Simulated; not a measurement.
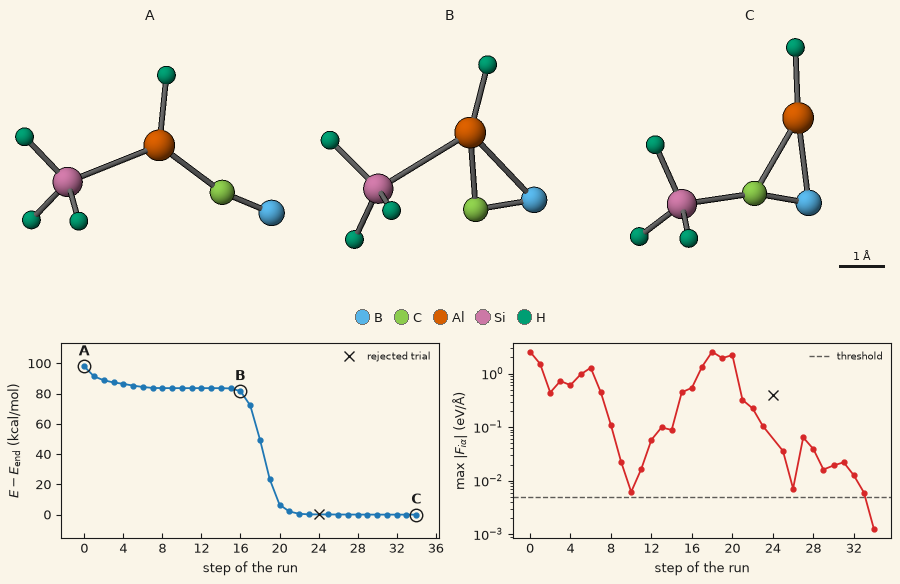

Frames of a relaxation of CH₄AlBSi, marked on the history of the run. Style: ball-and-stick. Shown from a free direction.

Theory: RKS PBE0-D4/def2-TZVP.

Input
```yaml
crystal:
  periodic: [false, false, false]
  atoms:
    - {symbol: B, position_ang: [2.460120, -2.197450, 1.736090]}
    - {symbol: C, position_ang: [1.710890, -1.352600, 1.056660]}
    - {symbol: Al, position_ang: [0.998740, 0.071860, -0.005470]}
    - {symbol: Si, position_ang: [-1.346940, 0.535090, -0.456790]}
    - {symbol: H, position_ang: [2.023560, 1.064510, -0.672750]}
    - {symbol: H, position_ang: [-2.135680, 0.795690, 0.770240]}
    - {symbol: H, position_ang: [-1.660640, 1.686410, -1.335070]}
    - {symbol: H, position_ang: [-2.050060, -0.603510, -1.092910]}
basis:
  gaussian: {orbitals: def2-TZVP}
hamiltonian: {xc: pbe0, dispersion: d4}
relax: {f_tol: 0.005, max_steps: 200}
```

Run as
```bash
dft run in.yaml --threads 2 --pin off --events-out ev --progress --plain --max-ram 4352MiB
```

Q: Describe the path.

A: The energy falls by 98.0 kcal/mol in 33 accepted moves (34 points after the start). Largest force component: 2.6 eV/Å at the start, 0.0012 eV/Å at the end. The line search rejected the trial step at point 24 of the run. The atom that moves furthest after the best rigid fit is C2 (1.71 Å). Largest moves by element: C 1.71 Å, B 1.60 Å, Al 1.15 Å, H 0.95 Å, Si 0.61 Å. Some distances before and after: C2–Si4 3.899 → 1.834 Å, B1–Al3 3.212 → 1.919 Å, Al3–Si4 2.433 → 3.477 Å, C2–Al3 1.914 → 2.000 Å. New bonds form, among them: B1–Al3 (3.21 → 1.92 Å), C2–Si4 (3.90 → 1.83 Å). Bonds break, among them: Al3–Si4 (2.43 → 3.48 Å). Among the angles between lasting bonds that change: B1–C2–Al3 167.1° → 66.3°, C2–Al3–H5 117.5° → 144.3°, H6–Si4–H8 103.8° → 108.8°. From step 0 to 16: C2 moves most (1.12 Å), energy −16.3 kcal/mol. From step 16 to 34: C2 moves most (0.89 Å), energy −81.6 kcal/mol.

```json
{"step": "0", "E − E(0), kcal/mol": "0.00", "largest force component, eV/Å": "2.5690", "note": ""}
{"step": "1", "E − E(0), kcal/mol": "-6.58", "largest force component, eV/Å": "1.5189", "note": ""}
{"step": "2", "E − E(0), kcal/mol": "-9.13", "largest force component, eV/Å": "0.4430", "note": ""}
{"step": "3", "E − E(0), kcal/mol": "-10.57", "largest force component, eV/Å": "0.7259", "note": ""}
{"step": "4", "E − E(0), kcal/mol": "-11.50", "largest force component, eV/Å": "0.6077", "note": ""}
{"step": "5", "E − E(0), kcal/mol": "-12.68", "largest force component, eV/Å": "0.9631", "note": ""}
{"step": "6", "E − E(0), kcal/mol": "-13.57", "largest force component, eV/Å": "1.2841", "note": ""}
{"step": "7", "E − E(0), kcal/mol": "-14.21", "largest force component, eV/Å": "0.4467", "note": ""}
{"step": "8", "E − E(0), kcal/mol": "-14.31", "largest force component, eV/Å": "0.1090", "note": ""}
{"step": "9", "E − E(0), kcal/mol": "-14.34", "largest force component, eV/Å": "0.0226", "note": ""}
{"step": "10", "E − E(0), kcal/mol": "-14.34", "largest force component, eV/Å": "0.0062", "note": ""}
{"step": "11", "E − E(0), kcal/mol": "-14.34", "largest force component, eV/Å": "0.0166", "note": ""}
{"step": "13", "E − E(0), kcal/mol": "-14.35", "largest force component, eV/Å": "0.0988", "note": ""}
{"step": "14", "E − E(0), kcal/mol": "-14.36", "largest force component, eV/Å": "0.0884", "note": ""}
{"step": "15", "E − E(0), kcal/mol": "-14.52", "largest force component, eV/Å": "0.4472", "note": ""}
{"step": "16", "E − E(0), kcal/mol": "-16.34", "largest force component, eV/Å": "0.5426", "note": ""}
{"step": "18", "E − E(0), kcal/mol": "-48.47", "largest force component, eV/Å": "2.5583", "note": ""}
{"step": "19", "E − E(0), kcal/mol": "-74.66", "largest force component, eV/Å": "1.9445", "note": ""}
{"step": "20", "E − E(0), kcal/mol": "-91.40", "largest force component, eV/Å": "2.2190", "note": ""}
{"step": "21", "E − E(0), kcal/mol": "-95.87", "largest force component, eV/Å": "0.3227", "note": ""}
{"step": "23", "E − E(0), kcal/mol": "-97.78", "largest force component, eV/Å": "0.1057", "note": ""}
{"step": "24", "E − E(0), kcal/mol": "-97.78", "largest force component, eV/Å": "0.4013", "note": "rejected"}
{"step": "25", "E − E(0), kcal/mol": "-97.84", "largest force component, eV/Å": "0.0358", "note": ""}
{"step": "26", "E − E(0), kcal/mol": "-97.89", "largest force component, eV/Å": "0.0071", "note": ""}
{"step": "28", "E − E(0), kcal/mol": "-97.93", "largest force component, eV/Å": "0.0390", "note": ""}
{"step": "29", "E − E(0), kcal/mol": "-97.95", "largest force component, eV/Å": "0.0161", "note": ""}
{"step": "30", "E − E(0), kcal/mol": "-97.96", "largest force component, eV/Å": "0.0192", "note": ""}
{"step": "31", "E − E(0), kcal/mol": "-97.96", "largest force component, eV/Å": "0.0220", "note": ""}
{"step": "33", "E − E(0), kcal/mol": "-97.96", "largest force component, eV/Å": "0.0060", "note": ""}
{"step": "34", "E − E(0), kcal/mol": "-97.96", "largest force component, eV/Å": "0.0012", "note": ""}
```

The PBE0-D4/def2-TZVP relaxation behind this (8 atoms in its input) took 84 s of wall time on 2 threads of Intel Xeon 6975P-C. The host was shared, so the time is rough. The program was a development build.
